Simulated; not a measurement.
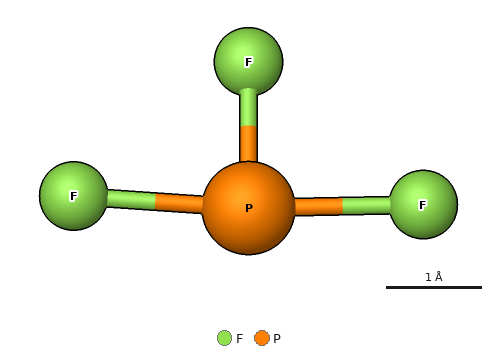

Fig. 1: The input geometry (ball-and-stick view, seen at a tilt). Bond lengths as drawn: F–P 1.70 to 1.85 Å.

# Geometry relaxation of PF$_{3}$ (charge −1)

System: PF$_{3}$, charge −1, multiplicity 2, SMILES F[P-](F)F.
Method: UHF/6-31G*.

## The input
```yaml
crystal:
  periodic: [false, false, false]
  atoms:
    - { symbol: F, position_ang: [-1.60378338, -0.97850462, -0.00792019] }
    - { symbol: P, position_ang: [0.1555074, -0.42335431, 0.01915166] }
    - { symbol: F, position_ang: [1.85474995, 0.29490104, -0.00453441] }
    - { symbol: F, position_ang: [-0.40939397, 1.11218789, -0.45472706] }
magnetization:
  spin_polarized: true
  initial_magnetization: 1
total_charge: -1
basis:
  gaussian: { orbitals: "6-31G*" }
hamiltonian:
  xc: hf
relax:
  f_tol: 0.002
  max_steps: 150
```

Run on 2 threads of Intel Xeon (Granite Rapids), 16 GiB of memory available, shared host.

Run as:
```bash
dft run input.yaml --threads 2 --pin off --max-ram 5120MiB --backend cpu --events-out ev --progress --plain --runs-dir out
```

## The program's output
```
The last accepted step is kept in [file] (removed where the run ends without a failure and the disk answers)
Engine: dft, x86_64-unknown-linux-gnu
Functional definition: HF
  exchange = exact_x
  correlation = 0
586 factors; integrals over basis functions are off by at most 1.3e-4 eV
mean field evaluation 1: about -17388.0618 eV, gradient 1.7e1 eV
mean field evaluation 2: about -17388.1312 eV, gradient 1.7e1 eV
mean field evaluation 4: about -17389.6642 eV, gradient 2.3e0 eV
mean field evaluation 8: about -17389.7297 eV, gradient 1.4e-1 eV
mean field -17389.73037408 eV, -639.0608040648 hartree, gradient 2.1e-5 eV, S^2 0.782480; 0 other end points of the search recorded, 0 dependent functions left out
the calculation of the forces begins
reference -17389.73037408 eV, -639.0608040648 hartree; 22, 21 occupied and 42, 43 virtual orbitals, 586 factors
relax step   1: F+E_penalty+E_count = -17389.73037408 eV  Δ(F+E_penalty+E_count) = +0.000e0 eV  max|allowed force component| = 1.992e0 eV/Å  Δτ_max = 0.0000 Å  (40 SCF iters, accepted)
these checks for a lower state are left out or cut short: starts, cluster_reference, orbital_swaps, neighbouring_geometries, increment
586 factors; integrals over basis functions are off by at most 1.5e-4 eV
mean field evaluation 16: about -17389.8076 eV, gradient 3.4e-2 eV
mean field -17389.88980196 eV, -639.0666629314 hartree, gradient 1.1e-5 eV, S^2 0.782320; 0 other end points of the search recorded, 0 dependent functions left out
the calculation of the forces begins
reference -17389.88980196 eV, -639.0666629314 hartree; 22, 21 occupied and 42, 43 virtual orbitals, 586 factors
relax step   2: F+E_penalty+E_count = -17389.88980196 eV  Δ(F+E_penalty+E_count) = -1.594e-1 eV  max|allowed force component| = 1.173e0 eV/Å  Δτ_max = 0.0494 Å  (37 SCF iters, accepted)
these checks for a lower state are left out or cut short: starts, cluster_reference, orbital_swaps, neighbouring_geometries, increment
586 factors; integrals over basis functions are off by at most 1.8e-4 eV
mean field -17389.96419655 eV, -639.0693968823 hartree, gradient 2.1e-5 eV, S^2 0.784985; 0 other end points of the search recorded, 0 dependent functions left out
the calculation of the forces begins
reference -17389.96419655 eV, -639.0693968823 hartree; 22, 21 occupied and 42, 43 virtual orbitals, 586 factors
relax step   3: F+E_penalty+E_count = -17389.96419655 eV  Δ(F+E_penalty+E_count) = -7.439e-2 eV  max|allowed force component| = 2.966e-1 eV/Å  Δτ_max = 0.0591 Å  (38 SCF iters, accepted)
these checks for a lower state are left out or cut short: starts, cluster_reference, orbital_swaps, neighbouring_geometries, increment
586 factors; integrals over basis functions are off by at most 1.8e-4 eV
mean field evaluation 32: about -17389.9712 eV, gradient 4.3e-3 eV
mean field -17389.97121931 eV, -639.0696549637 hartree, gradient 2.1e-5 eV, S^2 0.783837; 0 other end points of the search recorded, 0 dependent functions left out
the calculation of the forces begins
reference -17389.97121931 eV, -639.0696549637 hartree; 22, 21 occupied and 42, 43 virtual orbitals, 586 factors
relax step   4: F+E_penalty+E_count = -17389.97121931 eV  Δ(F+E_penalty+E_count) = -7.023e-3 eV  max|allowed force component| = 8.572e-2 eV/Å  Δτ_max = 0.0148 Å  (32 SCF iters, accepted)
these checks for a lower state are left out or cut short: starts, cluster_reference, orbital_swaps, neighbouring_geometries, increment
586 factors; integrals over basis functions are off by at most 1.7e-4 eV
mean field -17389.97164553 eV, -639.0696706271 hartree, gradient 2.4e-5 eV, S^2 0.783594; 0 other end points of the search recorded, 0 dependent functions left out
the calculation of the forces begins
reference -17389.97164553 eV, -639.0696706271 hartree; 22, 21 occupied and 42, 43 virtual orbitals, 586 factors
relax step   5: F+E_penalty+E_count = -17389.97164553 eV  Δ(F+E_penalty+E_count) = -4.262e-4 eV  max|allowed force component| = 1.057e-2 eV/Å  Δτ_max = 0.0047 Å  (30 SCF iters, accepted)
these checks for a lower state are left out or cut short: starts, cluster_reference, orbital_swaps, neighbouring_geometries, increment
586 factors; integrals over basis functions are off by at most 1.7e-4 eV
mean field -17389.97164903 eV, -639.0696707557 hartree, gradient 2.9e-5 eV, S^2 0.783615; 0 other end points of the search recorded, 0 dependent functions left out
the calculation of the forces begins
reference -17389.97164903 eV, -639.0696707557 hartree; 22, 21 occupied and 42, 43 virtual orbitals, 586 factors
relax step   6: F+E_penalty+E_count = -17389.97164903 eV  Δ(F+E_penalty+E_count) = -3.501e-6 eV  max|allowed force component| = 1.375e-3 eV/Å  Δτ_max = 0.0004 Å  (26 SCF iters, accepted)
```

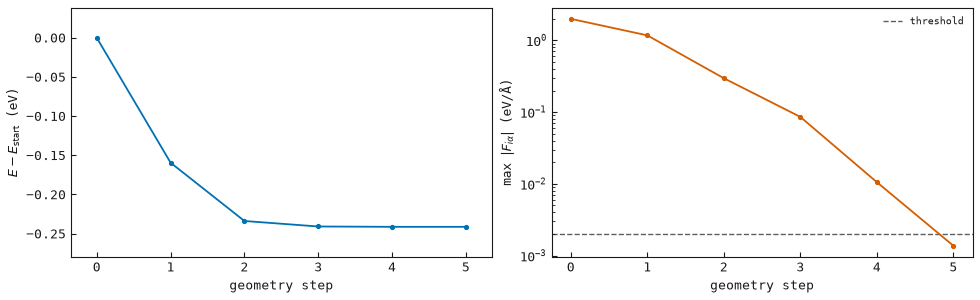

Fig. 2: Progress of the relaxation, step by step (the first geometry is step 0 here and step 1 in the log).

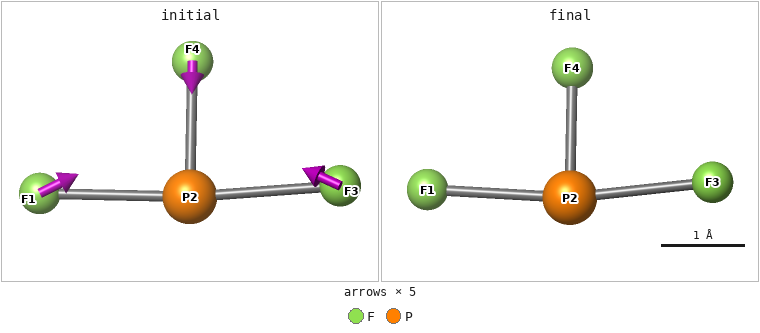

Fig. 3: Before (left) and after (right) the relaxation, at one scale (ball-and-stick view, seen at a tilt). The pink arrows give the displacements, magnified 5 times. After 5 geometry steps the energy has fallen by 0.241 eV. The largest force component goes from 2 to 0.0014 eV/Å. The largest moves after the best rigid fit, 0.11 Å, are those of F1 and F3. By element the largest moves are F 0.11 Å, P 0.01 Å. Distances before and after: F1–P2 1.845 → 1.754 Å, P2–F3 1.845 → 1.754 Å, P2–F4 1.703 → 1.631 Å. Among the angles that change: F1–P2–F3 174.4° → 170.3°, F1–P2–F4 87.2° → 85.2°. (Atoms are counted from 1 in the order of the input.)

```
586 factors; integrals over basis functions are off by at most 1.7e-4 eV
mean field -17389.97164903 eV, -639.0696707557 hartree, gradient 2.9e-5 eV, S^2 0.783615; 1 other end points of the search recorded, 0 dependent functions left out
the calculation of the forces begins
reference -17389.97164903 eV, -639.0696707557 hartree; 22, 21 occupied and 42, 43 virtual orbitals, 586 factors
Total energy: -17389.97164903 eV, -639.0696707557 hartree
Atom 0 at    -1.530033    -0.903503    -0.020791 Å, force     0.000794     0.000131     0.000054 eV/Å
Atom 1 at     0.158981    -0.432824     0.021998 Å, force     0.000404    -0.001088     0.000318 eV/Å
Atom 2 at     1.750019     0.304178    -0.017577 Å, force    -0.000689    -0.000418     0.000054 eV/Å
Atom 3 at    -0.381887     1.037379    -0.431661 Å, force    -0.000509     0.001375    -0.000427 eV/Å
Dipole moment:    -0.006741     0.018322    -0.005646 e Å
```

## Trajectory as extended XYZ (Å, eV, eV/Å), 6 frames, from step=1 to step=6
```
4
Properties=species:S:1:pos:R:3:forces:R:3 step=1 energy=-17389.73037
F    -1.6038   -0.9785   -0.0079    1.2620   0.6426  -0.0469
P     0.1555   -0.4234    0.0192   -0.6178   1.6789  -0.5184
F     1.8547    0.2949   -0.0045   -1.3771  -0.3292  -0.0494
F    -0.4094    1.1122   -0.4547    0.7328  -1.9922   0.6147
4
Properties=species:S:1:pos:R:3:forces:R:3 step=2 energy=-17389.88980
F    -1.5782   -0.9371   -0.0165    0.8785   0.3328  -0.0016
P     0.1602   -0.4361    0.0231   -0.4256   1.1563  -0.3571
F     1.8085    0.3098   -0.0132   -0.8844  -0.3162  -0.0033
F    -0.3934    1.0687   -0.4413    0.4316  -1.1729   0.3620
4
Properties=species:S:1:pos:R:3:forces:R:3 step=3 energy=-17389.96420
F    -1.5219   -0.9194   -0.0157   -0.1516   0.1445  -0.0545
P     0.1529   -0.4164    0.0170    0.1091  -0.2966   0.0916
F     1.7541    0.2868   -0.0125    0.0218   0.2083  -0.0544
F    -0.3881    1.0541   -0.4368    0.0207  -0.0562   0.0173
4
Properties=species:S:1:pos:R:3:forces:R:3 step=4 energy=-17389.97122
F    -1.5301   -0.9079   -0.0196   -0.0038   0.0449  -0.0126
P     0.1574   -0.4285    0.0207    0.0315  -0.0857   0.0264
F     1.7529    0.3009   -0.0164   -0.0262   0.0367  -0.0126
F    -0.3831    1.0408   -0.4327   -0.0015   0.0041  -0.0013
4
Properties=species:S:1:pos:R:3:forces:R:3 step=5 energy=-17389.97165
F    -1.5303   -0.9034   -0.0208    0.0035  -0.0006   0.0005
P     0.1590   -0.4328    0.0220    0.0027  -0.0073   0.0022
F     1.7501    0.3044   -0.0176   -0.0023  -0.0027   0.0005
F    -0.3818    1.0370   -0.4316   -0.0039   0.0106  -0.0033
4
Properties=species:S:1:pos:R:3:forces:R:3 step=6 energy=-17389.97165
F    -1.5300   -0.9035   -0.0208    0.0008   0.0001   0.0001
P     0.1590   -0.4328    0.0220    0.0004  -0.0011   0.0003
F     1.7500    0.3042   -0.0176   -0.0007  -0.0004   0.0001
F    -0.3819    1.0374   -0.4317   -0.0005   0.0014  -0.0004
```

## Key numbers

```json
{"quantity": "outcome", "value": "converged"}
{"quantity": "total energy", "value": "−17389.9716 eV"}
{"quantity": "⟨S²⟩", "value": "0.784"}
{"quantity": "SCF solution under orbital rotations", "value": "stable"}
{"quantity": "largest force (length of the vector) at the end", "value": "0.002 eV/Å"}
{"quantity": "wall time", "value": "2.5 s (CPU time 4.6 s)"}
{"quantity": "peak memory", "value": "0.14 GiB"}
```
